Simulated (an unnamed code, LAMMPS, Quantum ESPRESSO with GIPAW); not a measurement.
# Si3Al6Na6F6O15: predicting 19F and 29Si parameters site by site

The model is a fluorine-bearing aluminosilicate glass of 36 atoms, Si3Al6Na6F6O15, relaxed by DFT.

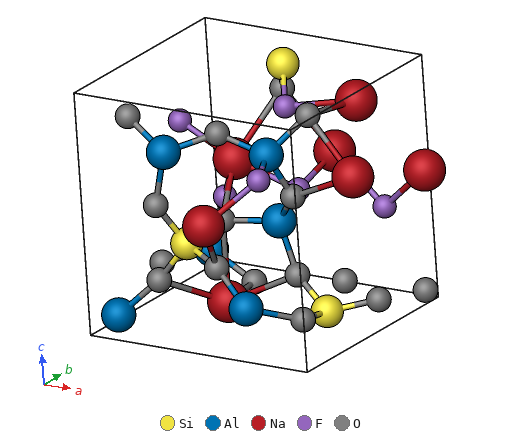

The relaxed model (silicon yellow, aluminium blue, sodium red, fluorine purple, oxygen grey). Bonds to atoms that aren't drawn are left out. Some periodic images of atoms are drawn too.

| atom | surroundings | further | mean bond (Å) | bridge angle (°) |
| --- | --- | --- | --- | --- |
| Si1 | Q3 | FO3; next 3 Al | 1.620 | 144 |
| Si2 | Q4 | O4; next 4 Al | 1.634 | 145 |
| Si3 | Q4 | O4; next 5 Al (an anion bridges three) | 1.636 | 140 |
| F16 | non-bridging Si-F | near 2 Na | 1.642 | - |
| F17 | non-bridging Al-F | near 2 Na | 1.720 | - |
| F18 | non-bridging Al-F | near 2 Na | 1.765 | - |
| F19 | free F | near 4 Na | 2.220 | - |
| F20 | non-bridging Al-F | near 2 Na | 1.718 | - |
| F21 | non-bridging Al-F | near 2 Na | 1.732 | - |

Estimate the calculated NMR parameters of the sites listed (PBEsol; shieldings by GIPAW, field gradients by a separate PAW run).

σ_iso holds no macroscopic shape term. These nuclei have spin ½ and no quadrupolar coupling.

```csv
atom,σ_iso (ppm),span (ppm)
Si1,407.8,80.5
Si2,405.6,37.0
Si3,403.6,66.4
F16,272.2,-
F17,328.4,-
F18,325.2,-
F19,389.1,-
F20,340.3,-
F21,338.3,-
```

The mean 29Si shift (read from the shieldings) (their first shells also differ in F and O) doesn't fall clearly at every step from Q3 to Q4 here (+3.1 ppm per bridge), as the usual order would have it. A cell this small, quenched at 50 K/ps, samples local units but gives no reliable shares of them. The response used a single k-point, (¼, ¼, ¼). In tests on three oxide cells of about 25 atoms that left errors of 1 to 3.5 ppm on Si and Al, under 1 ppm on B, Li and H and 5 to 12 ppm on O (r.m.s., against a shifted 2×2×2 mesh); other nuclei were not tested. Spans missed by up to 10 ppm on Si and Al and by tens of ppm on O, so none are given for anions.

Wall times in the study that this comes from, which may hold more runs than are used here (PBEsol, Na2Al2SiO5F2, 36 atoms), on shared hosts:

| program | run | k-mesh | cutoff | hardware | wall time |
| --- | --- | --- | --- | --- | --- |
| unnamed code | SCF and fields at the nuclei | 2×2×2 | 420 eV | 8 threads of Arm Neoverse N1 | 14 s |

Each time is that of one step. Some steps read the files of earlier runs, which need not all be listed here.

[Logs are printed without paths, hosts, clocks, repeated set-up lines and the standing remarks that a program may print on its own settings, such as how far it seeks lower states.]

[Hosts, paths, dates, database ids (printed as entryN), source tags and the programs' standing remarks are cut or masked in the printed files.]

[Where a shifted k mesh is named, it is that of the shielding runs; field gradients and relaxations by the unnamed code can have run on the unshifted mesh.]

[This study's Quantum ESPRESSO runs used a patched development version (8.0dev).]
